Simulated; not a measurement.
## Ligand exchange: C3H7ClSn + C3H9N → C3H9NSn + C3H7Cl

Gas-phase species: C3H7ClSn `C[CH](C)[Sn][Cl]`, singlet; C3H9N (isopropylamine) `CC(C)N`, singlet; C3H9NSn `C[CH](C)[Sn][NH2]`, singlet; C3H7Cl (2-chloropropane) `CC(C)Cl`, singlet. The partners trade Cl for NH2: Sn–Cl and C–NH2 bonds give way to Sn–NH2 and C–Cl.

Shapes, held fixed at every level: PBE0-D4/def2-TZVP. Flexible molecules stand in one conformer, not always the lowest. Programs: an electronic-structure code. The zero-point and thermal change to 298 K, harmonic and unscaled (PBE0-D4/def2-TZVP), is -5.1 kJ/mol.

| level | kind | ΔH(298 K) (kJ/mol) | less CCSD(T)/def2-TZVPP | core time (sum over the molecules) |
| --- | --- | --- | --- | --- |
| PBE-D4/def2-TZVPP | GGA | +70.8 | +1.2 | 43 s |
| r2SCAN-D4/def2-TZVPP | meta-GGA | +72.2 | +2.6 | 78 s |
| BHLYP-D4/def2-TZVPP | global hybrid | +83.6 | +14.0 | 51 s |
| r2SCAN0-D4/def2-TZVPP | global hybrid | +78.4 | +8.8 | 80 s |
| wB97M-V/def2-TZVPP | range-separated hybrid | +75.4 | +5.8 | 3 min |
| B2PLYP/def2-TZVPP | double hybrid | +72.4 | +2.8 | 97 s |
| MP2/def2-SVP | perturbation theory | +81.0 | +11.4 | – |
| CCSD(T)/def2-TZVPP | coupled cluster or CI | +69.6 | 0.0 | – |

The highest level, CCSD(T)/def2-TZVPP, gives ΔH(298 K) = +69.6 kJ/mol; the levels span +69.6 to +83.6. The column of differences is taken from that level and isn't an error. No measured value is set beside it here. For atoms past krypton def2 sets carry core potentials with scalar relativity. Outer-core shells of Sn are correlated, in sets that cover them unevenly. Core time is wall time times threads, on shared x86 and Arm servers, and rough.

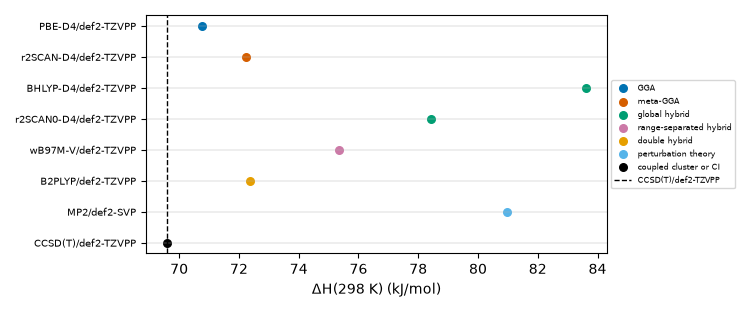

The values of the table, level by level.

Cost: 36 timed runs behind this (inputs of 11 to 14 atoms) took 2.1 s to 24 min of wall time each (median 7.3 s), on 2 to 8 threads of Arm Neoverse V1 or Arm Neoverse V2. For example: PBE-D4/def2-TZVPP single point (4 runs), 2.1 to 4.3 s each; r2SCAN-D4/def2-TZVPP single point (4 runs), 3.8 to 8 s each; wB97M-V/def2-TZVPP single point (4 runs), 9 to 19 s each; CCSD(T)/def2-TZVPP single point (4 runs), 1.7 to 24 min each. Each time covers all that its run computed. The hosts were shared with other jobs. The program was a development build.
